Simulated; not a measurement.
# Single-point calculation, with input and output: Li2C3

- system: Li2C3 (5 atoms in the cell)
- method: DFT PBE, scalar-relativistic, plane waves, PAW, no spin polarisation

The structure was made by swapping elements on the sites of another compound; it need not be a known phase. It belongs to a series of runs on one base structure; here: La2O3 type (P321, No. 150). Figures and captions count atoms from 1; the log counts them from 0 in places.

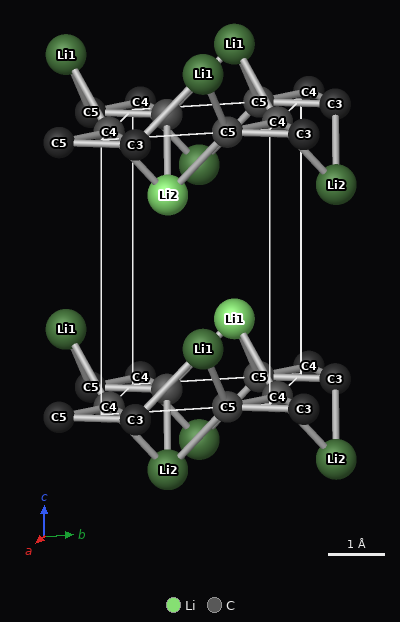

Fig. 1: The structure (ball-and-stick view of the cell of the calculation, seen slightly off an axis; neighbours outside the cell are drawn fainter; atoms are numbered from 1 in the order of the input). Near neighbours in the crystal (not all of them lie inside the picture): Li has 3 C at 1.74 Å; C has 2 C at 1.39 Å and 2 Li at 1.74 Å.

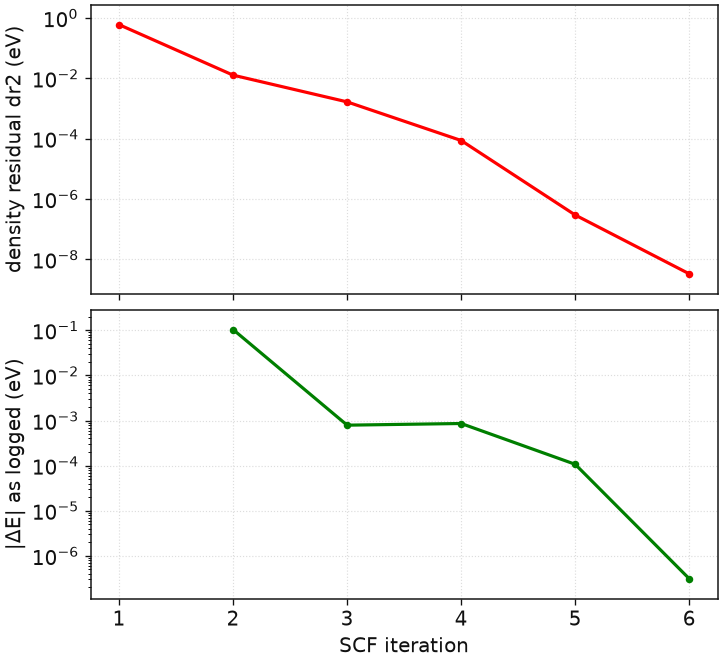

Fig. 2: Convergence of the self-consistent field: density residual dr2 and size of the energy change against the SCF iteration. The residual falls at every step.

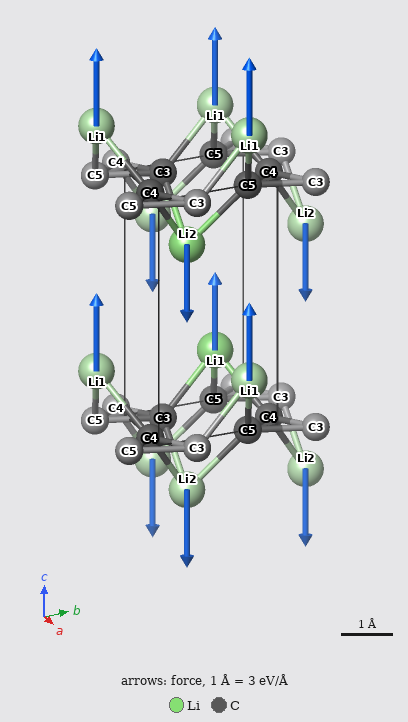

Fig. 3: Forces on the atoms as blue arrows (ball-and-stick view of the cell of the calculation, seen slightly off an axis; neighbours outside the cell are drawn fainter; atoms are numbered from 1 in the order of the input); the smallest are left out. The largest act on Li1, Li2 (4.76 eV/Å). The geometry is not a stationary point of this energy.

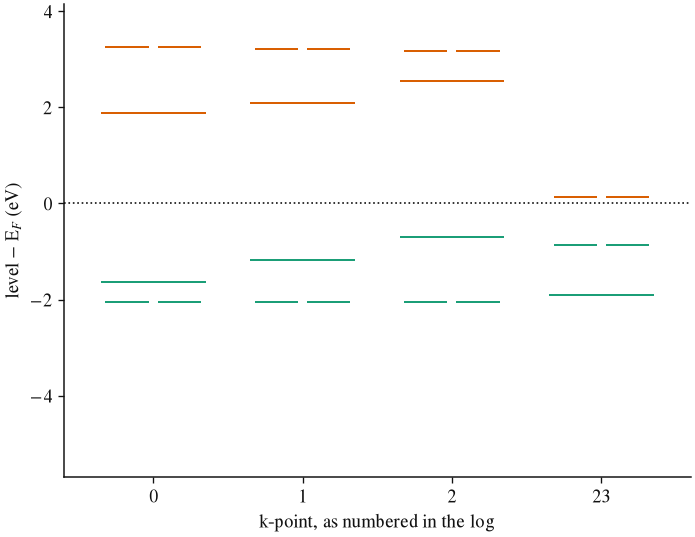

Fig. 4: Kohn–Sham levels near the Fermi level (dotted) at the few k-points that the log prints; levels within 0.02 eV of each other stand side by side. The system is metallic on the full mesh.

The input and output of the run follow.

**Input file**
```yaml
crystal:
  lattice:
    - [3.1995667169, 0.0, 0.0]
    - [-1.5997833585, 2.7709060579, 0.0]
    - [0.0, 0.0, 4.9825312865]
  atoms:
    - { symbol: Li, position: [0.3333333333, 0.6666666667, 0.25] }
    - { symbol: Li, position: [0.6666666667, 0.3333333333, 0.75] }
    - { symbol: C, position: [0.25, 0.25, 0.0] }
    - { symbol: C, position: [0.75, 0.0, 0.0] }
    - { symbol: C, position: [0.0, 0.75, 0.0] }
basis:
  ecutwfc: 420
kpoints:
  mp_grid: { grid: [6, 6, 4] }
hamiltonian:
  xc: pbe
scf:
  occupations: { method: gaussian, width: 0.1 }
  lower_state_search: "off"
output:
  forces: true
  stress: true
  eigenvalues: true
```

Run as:
```bash
dft run input.yaml --threads 1 --pin off --max-ram 2560MiB --backend cpu --events-out ev --progress --plain --runs-dir out
```

**What the program printed**
```
Engine: dft, aarch64-unknown-linux-gnu
Pseudopotentials: kind: paw
Pseudopotential: Li, paw, valence charge 3, recommended cutoff 420 eV (normal), Li.paw
Pseudopotential: C, paw, valence charge 4, recommended cutoff 420 eV (normal), C.paw
Functional definition: PBE
  parameter kappa = 0.804
  parameter beta = 0.06672455060314922
  exchange = pbe_x(kappa = kappa, mu = beta*pi^2/3)
  correlation = pbe_c(beta = beta)
Crystal: 5 atoms, lattice volume = 44.174 Å³
Basis set: ecut = 420 eV, 881 PW (Γ), exchange–correlation on 48×48×72 points (8 copies of the dense FFT grid, shifted against one another)
Bands: 14, of which v1, the nominal top of the filled ones, is band 9 counted from 1 (8 counted from 0)
Symmetry: 6 space group operations
Space group: P321 (ITA 150), of the structure as read, at distance tolerance 3.5e-5 Å
k-points: 24 of 144 (time reversal used)
Non-local potential: Li, projectors of the file, l = 0: 3, l = 1: 2, l = 2: 1
Non-local potential: C, projectors of the file, l = 0: 2, l = 1: 2, l = 2: 1
PAW form: soft (Blöchl's): semilocal exchange-correlation on the pseudo side does not see the compensation charge
PAW one-centre angular grid: Li, 110 points (default); XC on 64 Gauss nodes
PAW one-centre angular grid: C, 110 points (default); XC on 64 Gauss nodes
Initial density: superposition of atomic densities (neutral atoms: chi_scale 0, normalization atom), corrected by the library's trained network
Initial wavefunctions: pseudopotential atomic-orbital guess
Functional: x = pbe(κ = 0.804, μ = 0.2195149727645171), c = pbe(β = 0.06672455060314922)
SCF iter   1: F=—  HF=-1149.198045 eV  |F-HF|=—  |Δ(HF+E_count)|=         —  Δρ=2.18e-2  dr2=6.00e-1  ethr=1.77e-3  ⟨swp⟩=5.5  Hψ=1910  notcnv=0
preconditioner: auto → none  [insulator: Δε(μ)=0.153 eV  Ē_g=11.260 eV  σ=0.100 eV  W_gap=0.55  n_scr=8 (ndim 8)  ℏωp=20.9 eV  f_vac=0.000  D(μ)=0.98/eV (n_scr^D=2)  ε∞_Penn≈4.4]
SCF iter   2: F=—  HF=-1149.094099 eV  |F-HF|=—  |Δ(HF+E_count)|=   1.04e-1  Δρ=6.54e-3  dr2=1.27e-2  ethr=1.77e-3  ⟨swp⟩=2.0  Hψ=626  notcnv=0  defer=10
SCF iter   3: F=—  HF=-1149.093310 eV  |F-HF|=—  |Δ(HF+E_count)|=   7.89e-4  Δρ=2.83e-3  dr2=1.65e-3  ethr=7.05e-5  ⟨swp⟩=2.4  Hψ=484  notcnv=0  defer=10
SCF iter   4: F=—  HF=-1149.094169 eV  |F-HF|=—  |Δ(HF+E_count)|=   8.59e-4  Δρ=7.18e-4  dr2=8.65e-5  ethr=9.17e-6  ⟨swp⟩=2.3  Hψ=465  notcnv=0  defer=10
SCF iter   5: F=—  HF=-1149.094276 eV  |F-HF|=—  |Δ(HF+E_count)|=   1.07e-4  Δρ=3.74e-5  dr2=2.93e-7  ethr=4.81e-7  ⟨swp⟩=2.6  Hψ=505  notcnv=0  defer=10
SCF iter   6: F=-1149.094276 eV  HF=-1149.094276 eV  |F-HF|=2.62e-9  |Δ(HF+E_count)|=   3.11e-7  Δρ=3.69e-6  dr2=3.29e-9  ethr=5.56e-10  ⟨swp⟩=7.6  Hψ=1574  notcnv=0
SCF 1 converged in 6 iterations: F = -1149.094276 eV  dr2 = 3.29e-9
  greatest PAW one-centre occupation: 1.000 electrons in one spin orbital (limit 2), on the Li atom at site 1 (counted from 0), in its partial waves of l = 0
SCF converged after 6 iterations
Free energy (F): -1149.094276 eV
Harris-Foulkes:  -1149.094276 eV  (|F-HF|=2.62e-9)
Internal energy: -1149.088365 eV  (E = F + TS)
E sigma→0 (E₀):  -1149.091320 eV
Entropy (-TS):   -0.005912 eV (-1.182 meV/atom)
Fermi energy:    6.438049 eV
--- Per-component energies (eV) ---
  E_band       = -176.356852
  E_kinetic    = 330.966582
  E_local      = -970.925906  (includes V_loc(G=0)·N_el)
  E_nonlocal   = 23.730216
  E_hartree    = 348.620616
  E_xc         = -170.939863
  E_vxc        = -213.266363  (∫ρ·V_xc dr)
  E_paw        = -339.092335  (= ΣΔE_a)
  E_vpaw       = -44.103050  (= ΣTr[D̂ρ^β])
  E_aug_tail   = 0.000038  (compensation charges beyond the density's cutoff)
  E_ewald      = -371.447712
  E_smearing   = -0.005912  (= −TS)
  E_closure    = 0.000000  (closes the sum)
  Σ components = -1149.094276   (vs F -1149.094276, Δ=0.00e0)
--- Forces (eV/Å), atoms counted from 1 ---
  atom   1  Li    -0.00000000    -0.00000000     4.76485472
  atom   2  Li     0.00000000     0.00000000    -4.76485472
  atom   3  C      0.09059711     0.15691880    -0.00000000
  atom   4  C     -0.18119422    -0.00000000    -0.00000000
  atom   5  C      0.09059711    -0.15691880     0.00000000
  max |Σ_I F_I| component: 6.66e-16 eV/Å
--- Stress (GPa, compression-positive) ---
       77.036493      -0.000000      -0.000000
       -0.000000      77.036493      -0.000000
       -0.000000      -0.000000      45.021402
  P = ⅓ Tr σ = 66.3648 GPa (663.648 kbar)
--- Band table (eV; the first three rows and the last of 24) ---
  k-point 0: bands = ["-39.1471", "-39.1169", "-14.3473", "-2.6920", "-1.5742", "0.1234", "0.1234", "4.3768", "4.3768", "4.7989", "8.3259", "9.6889", "9.6889", "15.8029"]
  k-point 1: bands = ["-39.1437", "-39.1202", "-14.3463", "-2.6933", "-1.6823", "0.1256", "0.1257", "4.3863", "4.3866", "5.2583", "8.5254", "9.6476", "9.6484", "13.6151"]
  k-point 2: bands = ["-39.1389", "-39.1251", "-14.3453", "-2.6947", "-1.7832", "0.1276", "0.1276", "4.3959", "4.3959", "5.7443", "8.9904", "9.6065", "9.6065", "11.7879"]
  k-point 23: bands = ["-39.1182", "-39.1182", "-13.2033", "-5.6508", "-5.6508", "-0.0599", "4.5377", "5.5797", "5.5797", "6.5779", "6.5779", "12.1600", "12.2844", "12.2844"]
```

**Results in brief**

| quantity | value |
| --- | --- |
| outcome | converged |
| space group (tolerance 0.01 Å) | P321 (150) |
| electrons treated | 18 |
| free energy | −1149.0943 eV |
| Fermi energy | 6.438 eV |
| gap on the k-point mesh | none (metallic) |
| pressure | 66.36 GPa |
| largest force (length of the vector) | 4.765 eV/Å |
| hardware | 1 thread of Arm Neoverse V2, 24 GiB of memory available, shared host |
| wall time | 1.3 s |
| peak memory | 0.28 GiB |

The cell is under a pressure of 66 GPa at this level, so it is not at its equilibrium volume.
